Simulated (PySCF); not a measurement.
## Run report: C4H7FS, NMR shielding calculation

C4H7FS, computed with GIAO PBE0/pcSseg-1 NMR shielding, non-relativistic, gas phase (PySCF 2.14.0).

The geometry comes from this level: GFN2-xTB. Figures and captions count atoms from 1; the log counts them from 0 in places.

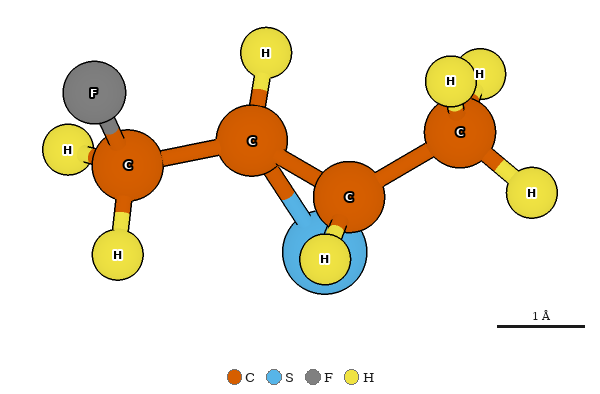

*The input geometry (ball-and-stick view, seen at a tilt).*

Bond lengths as drawn: C–C 1.49 to 1.51 Å, C–F 1.38 Å, C–H 1.09 Å and C–S 1.80 to 1.81 Å.

Summary:

```csv
quantity,value
outcome,converged
total energy,−654.185037 hartree
HOMO,−6.80 eV
LUMO,0.12 eV
dipole moment,0.79 D
"isotropic shielding, C",95.5 to 162.7 ppm
"isotropic shielding, S",687.2 ppm
"isotropic shielding, F",400.5 ppm
"isotropic shielding, H",26.4 to 31.0 ppm
hardware,"1 CPU thread, shared host"
wall time,19 s
peak memory,0.7 GiB
```

Input:
```
{"job": {"kind": "nmr", "xc": "PBE0", "basis": "pcSseg-1"}, "charge": 0, "multiplicity": 1}
C     -1.944415     0.010638    -0.096587
C     -0.620359    -0.194804    -0.775173
S      0.126618    -1.845934    -0.700814
C      0.633818    -0.272551     0.016911
C      1.910305     0.321319    -0.519964
F      1.972704     1.657058    -0.198931
H     -2.751499    -0.380066    -0.712482
H     -2.112492     1.075183     0.061180
H     -1.963964    -0.496626     0.865155
H     -0.542798     0.254328    -1.760874
H      0.542480    -0.222214     1.097804
H      2.790991    -0.153767    -0.075621
H      1.954223     0.247920    -1.611292
```

The first line tells a small driver script what to run in PySCF; the rest is the geometry in Å.

Launched with:
```bash
OMP_NUM_THREADS=1 python <driver script> task.json out
```

Log:
```
coarse grid: 11400 points
cycle   1  E = -654.0972518258  dE =  7.211e-01  |g| = 4.751e-01  |ddm| = 3.200e+00
cycle   2  E = -654.0753901763  dE =  2.186e-02  |g| = 6.355e-01  |ddm| = 7.971e-01
cycle   3  E = -654.1389598821  dE = -6.357e-02  |g| = 5.952e-02  |ddm| = 4.569e-01
cycle   4  E = -654.1395997637  dE = -6.399e-04  |g| = 2.424e-02  |ddm| = 7.066e-02
cycle   5  E = -654.1397284268  dE = -1.287e-04  |g| = 5.190e-03  |ddm| = 2.516e-02
cycle   6  E = -654.1397337475  dE = -5.321e-06  |g| = 2.812e-03  |ddm| = 9.586e-03
final grid: 105792 points
cycle   7  E = -654.1849968088  dE = -1.915e-05  |g| = 1.260e-02  |ddm| = 3.067e-02
cycle   8  E = -654.1849327220  dE =  6.409e-05  |g| = 2.004e-02  |ddm| = 3.348e-02
cycle   9  E = -654.1850367853  dE = -1.041e-04  |g| = 1.208e-03  |ddm| = 2.242e-02
cycle  10  E = -654.1850371416  dE = -3.563e-07  |g| = 2.409e-04  |ddm| = 1.318e-03
cycle  11  E = -654.1850371534  dE = -1.173e-08  |g| = 6.831e-05  |ddm| = 2.055e-04
cycle  12  E = -654.1850371540  dE = -6.279e-10  |g| = 2.978e-05  |ddm| = 6.465e-05
```

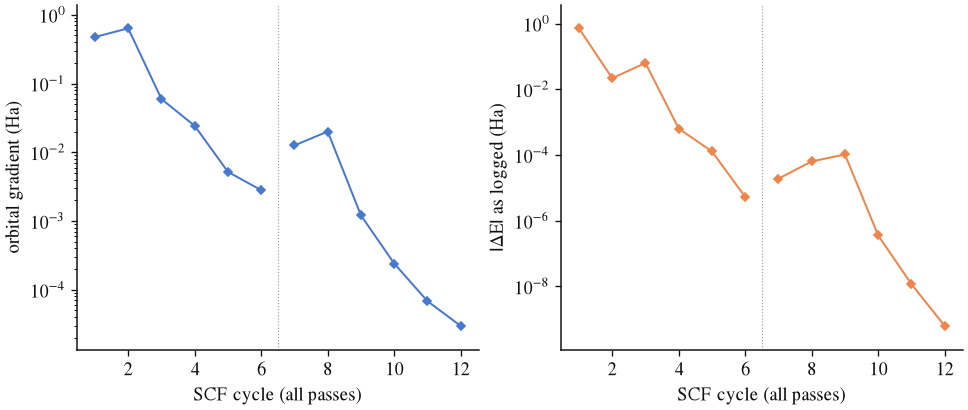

*Convergence of the self-consistent field: orbital gradient and size of the energy change against the SCF cycle. The dotted line marks the change from a coarse to the final integration grid.*

The first 6 cycles use a coarse grid, the final grid takes over at cycle 7, and the field converges after 12 cycles in all.

```
converged SCF energy = -654.1850371540

GIAO shielding tensors (ppm)
atom      isotropic    diamagn.    paramagn.     s11        s22        s33       span
  0 C      162.748     245.449     -82.701    142.585    157.119    188.538     45.953
  1 C      145.384     252.325    -106.941    110.537    148.584    177.031     66.495
  2 S      687.218    1056.049    -368.832    268.703    723.050   1069.900    801.197
  3 C      145.149     250.905    -105.757    112.477    146.650    176.320     63.843
  4 C       95.521     238.416    -142.895     58.360     82.137    146.066     87.706
  5 F      400.470     472.562     -72.091    357.719    389.153    454.540     96.821
  6 H       29.710      27.902       1.807     24.975     27.047     37.107     12.132
  7 H       29.681      29.085       0.596     24.614     27.047     37.383     12.769
  8 H       30.950      29.316       1.634     26.378     29.101     37.373     10.995
  9 H       29.046      31.450      -2.404     22.521     27.525     37.093     14.572
 10 H       28.974      31.271      -2.298     22.950     27.592     36.380     13.430
 11 H       26.425      27.199      -0.773     20.941     27.714     30.622      9.681
 12 H       27.823      28.289      -0.466     22.824     29.205     31.441      8.616
```

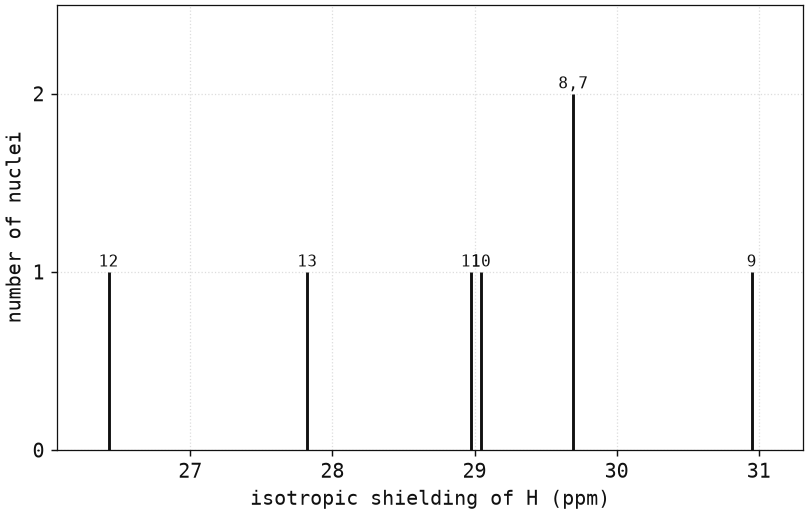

*Isotropic shieldings of the hydrogen nuclei in this fixed geometry, labelled by atom number; shielding grows to the right, so chemical shift grows to the left.*

The least shielded is H12 (26.4 ppm), the most shielded H9 (31.0 ppm).

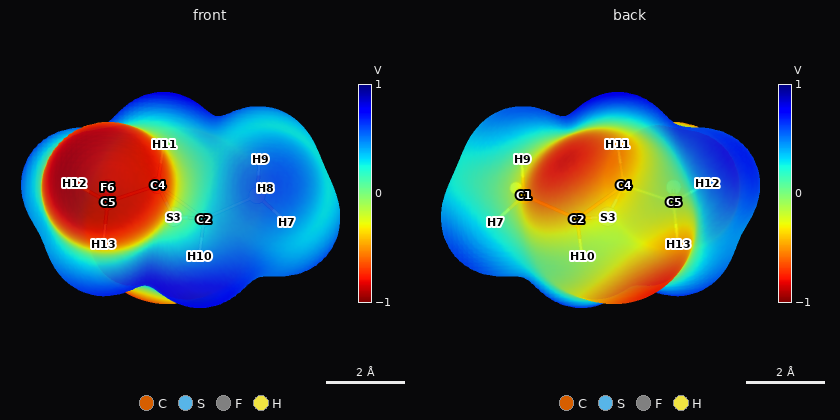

*The electrostatic potential painted on the density surface at 0.001 e/bohr³, seen at a tilt and from behind; the colour scale runs from red (negative) to blue (positive).*

Its dipole moment is 0.79 D.

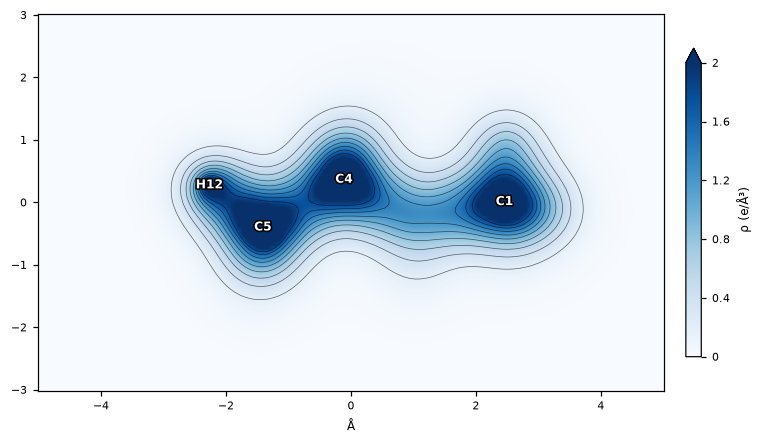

*Electron density on the plane of atoms C4, C5 and H12.*

C–C (1.51 Å): ρ at the midpoint is about 1.7 e/Å³. C–H (1.09 Å): ρ at the midpoint is about 2.1 e/Å³.

Hardware: one thread of Intel Xeon at 2.6 GHz. The machine was shared with other jobs.
